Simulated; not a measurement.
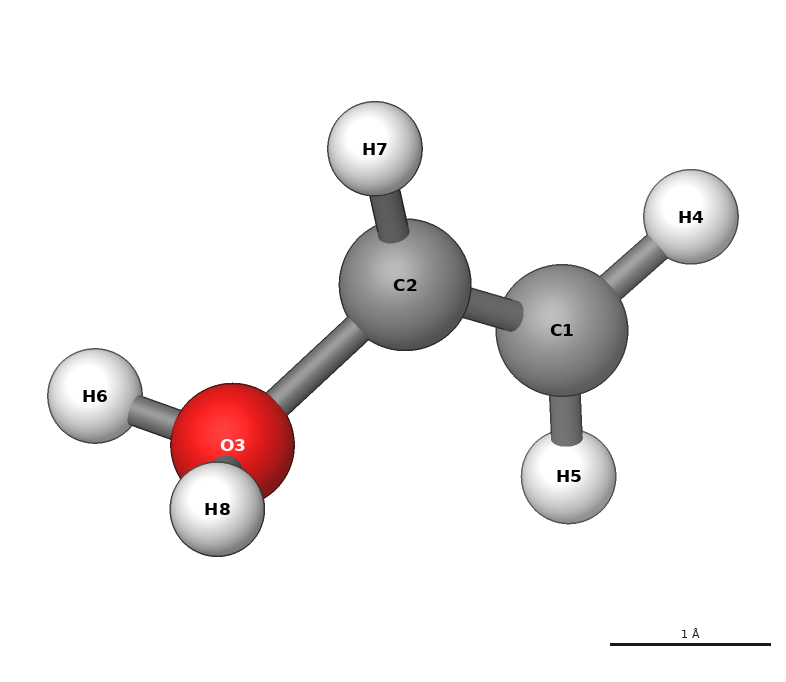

Numbered structure. The species has charge +1 and is a spin singlet. The computed structure is the end point of a PBE0-D4/def2-TZVP optimisation. No frequency run is at hand to confirm it as a minimum.

Give these bond angles: C2–C1–H4, C2–C1–H5, H4–C1–H5, C1–C2–O3, C1–C2–H7, O3–C2–H7, C2–O3–H6, H6–O3–H8.

```tsv
angle	degrees
C2–C1–H4	118.3
C2–C1–H5	123.0
H4–C1–H5	118.8
C1–C2–O3	116.2
C1–C2–H7	132.0
O3–C2–H7	111.7
C2–O3–H6	114.2
H6–O3–H8	110.6
```

The PBE0-D4/def2-TZVP run behind this (8 atoms in its input) took 13 s (wall time) on 2 threads of Arm Neoverse V1. The host was shared, and the program was a development build.
